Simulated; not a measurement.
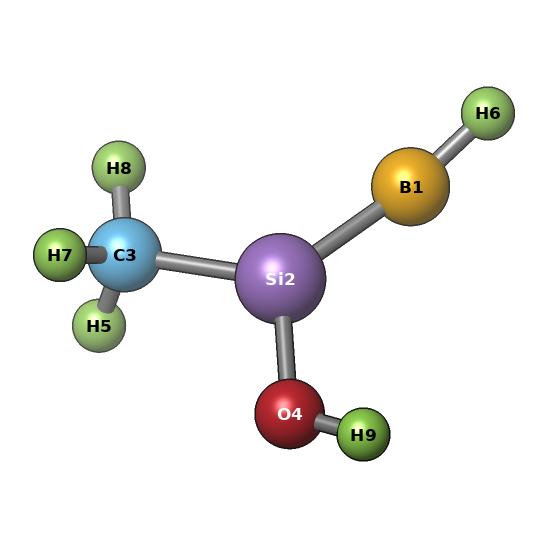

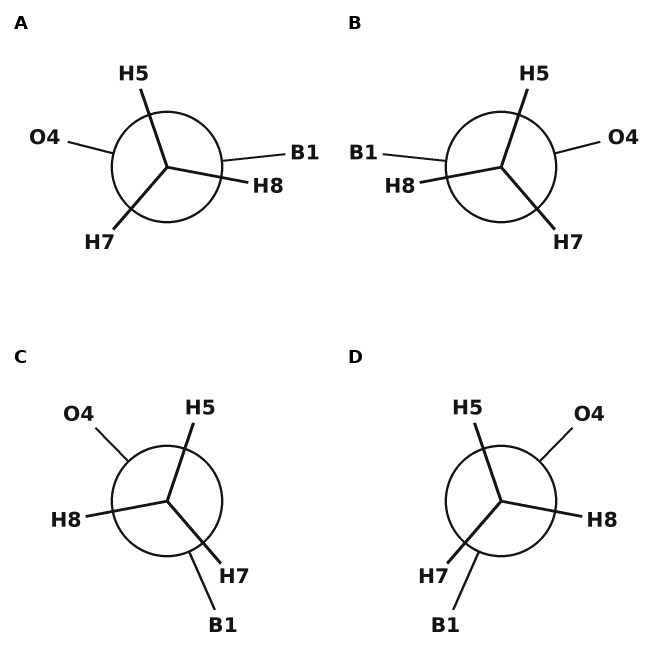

Distant atoms are faded towards the background colour. Bonds that would overlap in a projection are set slightly apart. The computed structure is the end point of a PBE0-D4/def2-TZVP optimisation. No frequency run is at hand to confirm it as a minimum.

> Which Newman projection shows the view along C3–Si2, with C3 in front?

A. The torsion angle H5–C3–Si2–O4 is −57°, synclinal (gauche).

The PBE0-D4/def2-TZVP run behind this (9 atoms in its input) took 2.4 min of wall time on 2 threads of Arm Neoverse V1. The host was shared, so the time is rough. The program was a development build.
